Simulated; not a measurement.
Single-point calculation, with input and output: TiCl2F2

TiCl2F2, set up with RHF, mp2/def2-mTZVP.

The geometry comes from this level: B3LYP-D4/def2-SVP.

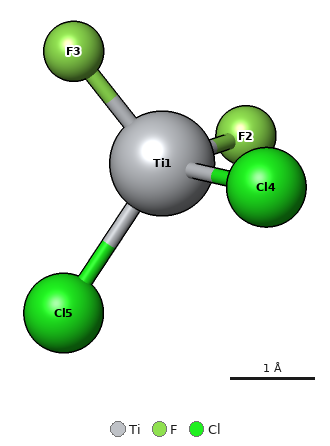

Figure 1. The structure as given in the input (ball-and-stick view, seen at a tilt; atoms are numbered from 1 in the order of the input). Sticks mark near contacts. Bond lengths as drawn: Cl–Ti 2.18 Å and F–Ti 1.73 Å.

**Input file**
```yaml
crystal:
  periodic: [true, true, true]
  atoms:
    - {symbol: Ti, position_ang: [0.078547, -0.000209, 0.055033]}
    - {symbol: F, position_ang: [0.095854, -0.014415, 1.783294]}
    - {symbol: F, position_ang: [1.708901, 0.008568, -0.518773]}
    - {symbol: Cl, position_ang: [-0.946229, 1.789186, -0.645146]}
    - {symbol: Cl, position_ang: [-0.937063, -1.783130, -0.674407]}
basis:
  gaussian: {orbitals: def2-mTZVP, fitting: {mean_field: cc-pVTZ-jkfit}}
hamiltonian: {xc: {name: HF}, pseudopotentials: {relativity: scalar}}
correlation: {method: mp2}
scf: {omitted_lower_state_checks: [starts]}
output: {forces: true}
```

Launch command:
```bash
dft run in.yaml --threads 4 --pin off --events-out ev --progress --plain --max-ram 3916MiB
```

**The program's output**
```
Error: YAML parse error: error: line 2 column 3: crystal: missing field `lattice` (a structure is typed as `lattice` and `atoms`, a molecule's as `atoms` in Å alone, or read from a run's directory, `checkpoint`)
 --> <input>:2:3
  |
1 | crystal:
2 |   periodic: [true, true, true]
  |   ^ crystal: missing field `lattice` (a structure is typed as `lattice` and `atoms`, a molecule's as `atoms` in Å alone, or read from a run's directory, `checkpoint`)
3 |   atoms:
4 |     - {symbol: Ti, position_ang: [0.078547, -0.000209, 0.055033]}
  |
```

**What the run reported**

| quantity | value |
| --- | --- |
| outcome | refused by the program |
| hardware | 4 threads of Arm Neoverse V2, 23 GiB of memory available, shared host |

**What went wrong**

The input was spoiled on purpose: periodic. The program refused the input: “YAML parse error: error: line 2 column 3: crystal: missing field `lattice` (a structure is typed as `lattice` and `atoms`, a molecule's as `atoms` in Å alone, or read from a run's directory, `checkpoint`) --> <input>:2:3 | 1 | crystal: 2 | periodic: [true, true, true] | ^ crystal: missing field `lattice` (a structure …”

Run time: the run behind this (5 atoms in its input) lasted 0.05 s of wall time on 4 threads of Arm Neoverse V2. The machine was shared with other jobs. The program was a development build.
